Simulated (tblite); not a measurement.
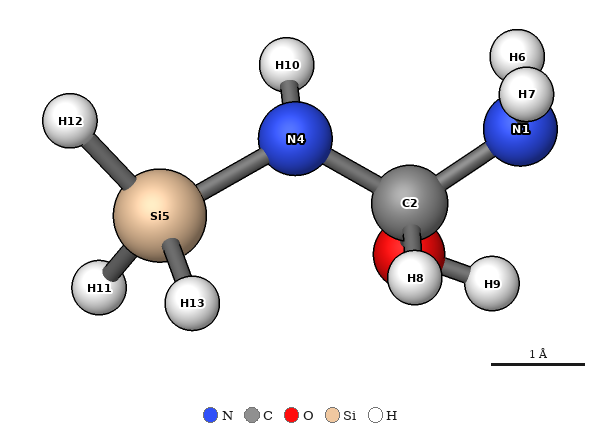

The structure as given in the input (ball-and-stick view, seen at a tilt; atoms are numbered from 1 in the order of the input).

CH8N2OSi: energy and gradient calculation

The run: energy and gradient calculation of CH8N2OSi. Method and program: GFN2-xTB, U-SCC (tblite 0.8.0).

The geometry comes from this level: PBE0-D4/def2-TZVP.

### The input (xtb_job.py)
```python
# GFN2-xTB energy and gradient
import json
import numpy as np
from tblite.interface import Calculator
from tblite.interface import symbols_to_numbers

symbols = list(map(str, np.loadtxt("start.xyz", skiprows=2, usecols=0, dtype=str, ndmin=1)))
numbers = np.array(symbols_to_numbers(symbols))
positions = np.loadtxt("start.xyz", skiprows=2, usecols=(1, 2, 3), ndmin=2) / 0.529177210903

tb = Calculator("GFN2-xTB", numbers, positions, charge=0, uhf=0)
tb.set("verbosity", 0)
tb.set("accuracy", 0.1)
tb.add("spin-polarization", 1.0)
res = tb.singlepoint()

print(f"Total energy: {res.get('energy') * 27.211386:.8f} eV")
eps = np.atleast_2d(res.get("orbital-energies")) * 27.211386
occ = np.atleast_2d(res.get("orbital-occupations"))
filled = occ.sum(axis=0) if eps.shape[0] == 1 else occ[0]
homo = np.nonzero(filled > 0.5)[0].max()
print("  MO   occupation   energy/eV")
for i in range(max(0, homo - 4), min(eps.shape[1], homo + 5)):
    print(f"{i + 1:4d} {filled[i]:10.4f} {eps[0, i]:12.4f}")
mu = res.get("dipole") * 2.541746
print(f"|mu|: {np.linalg.norm(mu):.4f} D, components " + " ".join(f"{c:.4f}" for c in mu))
q = res.get("charges")
g = res.get("gradient")
print("atom     charge      dE/dx        dE/dy        dE/dz   (Eh/bohr)")
for i, s in enumerate(symbols):
    print(f"{s:<2}{i + 1:<3} {q[i]:9.4f} {g[i, 0]:12.7f} {g[i, 1]:12.7f} {g[i, 2]:12.7f}")
print(f"gradient norm {np.linalg.norm(g):.6f} Eh/bohr")
out = {k: np.asarray(res.get(k)).tolist() for k in ("energy", "gradient", "charges", "dipole", "orbital-energies", "orbital-occupations")}
out.update(symbols=symbols, positions=(positions * 0.529177210903).tolist())
json.dump(out, open("results.json", "w"))
```

### File start.xyz
```
13

N     -1.019600    -0.864100     1.570400
C     -0.423400    -0.622700     0.281100
O      0.400300    -1.725300    -0.027300
N      0.348700     0.578600     0.178400
Si     0.676200     1.331200    -1.344600
H     -0.296600    -0.899100     2.281600
H     -1.655700    -0.112900     1.808200
H     -1.243000    -0.539800    -0.447500
H     -0.098100    -2.515800     0.205500
H      1.090600     0.602400     0.866500
H      1.669400     0.640800    -2.214900
H      1.187200     2.698200    -1.065500
H     -0.615500     1.393600    -2.077100
```

Run on 1 thread of Intel Xeon @ 2.50GHz (Skylake/Cascade Lake), 189 GiB of memory available, shared host.

Run as:
```bash
python xtb_job.py
```

### What the program printed
```
Total energy: -486.42941424 eV
  MO   occupation   energy/eV
  12     1.0000     -11.5983
  13     1.0000     -11.5248
  14     1.0000     -11.3985
  15     1.0000     -10.8359
  16     1.0000     -10.4103
  17     0.0000      -4.6613
  18     0.0000      -4.3755
  19     0.0000      -4.2546
  20     0.0000      -1.5985
|mu|: 1.7574 D, components -0.5325 0.0571 1.6738
atom     charge      dE/dx        dE/dy        dE/dz   (Eh/bohr)
N 1     -0.3735   -0.0005578   -0.0039463    0.0004289
C 2      0.2631   -0.0055868    0.0013133    0.0031504
O 3     -0.4652    0.0031662   -0.0022512   -0.0005570
N 4     -0.3701    0.0026575   -0.0032885   -0.0008946
Si5      0.4806   -0.0020750   -0.0023071    0.0090693
H 6      0.1569   -0.0009147    0.0003266   -0.0008629
H 7      0.1552    0.0005786    0.0002068   -0.0002437
H 8      0.0043    0.0006675    0.0006430    0.0010453
H 9      0.3063   -0.0010841    0.0018537    0.0002243
H 10     0.1474    0.0005922    0.0010920    0.0012486
H 11    -0.0914    0.0049344   -0.0022295   -0.0049980
H 12    -0.1095    0.0032247    0.0078698   -0.0021707
H 13    -0.1040   -0.0056025    0.0007173   -0.0054399
gradient norm 0.019737 Eh/bohr
```

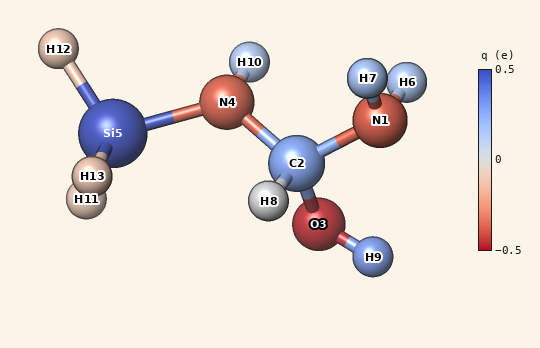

Mulliken charges, as the colour of each atom (ball-and-stick view, seen at a tilt; atoms are numbered from 1 in the order of the input). By element: N −0.37, C +0.26, O −0.47, Si +0.48 and H −0.11 to +0.31 e.

### Results in brief

| quantity | value |
| --- | --- |
| outcome | converged |
| total energy | −17.875951 hartree |
| basis functions | 33 |
| largest force | 0.493 eV/Å |
| HOMO | −10.41 eV |
| LUMO | −4.66 eV |
| dipole moment | 1.76 D |
| peak memory | 0.067 GiB |

Run time: the tblite run behind this (13 atoms in its input) took 0.27 s on one thread of Intel Xeon at 2.5 GHz (Skylake/Cascade Lake). The machine was shared with other jobs, which can slow a run.
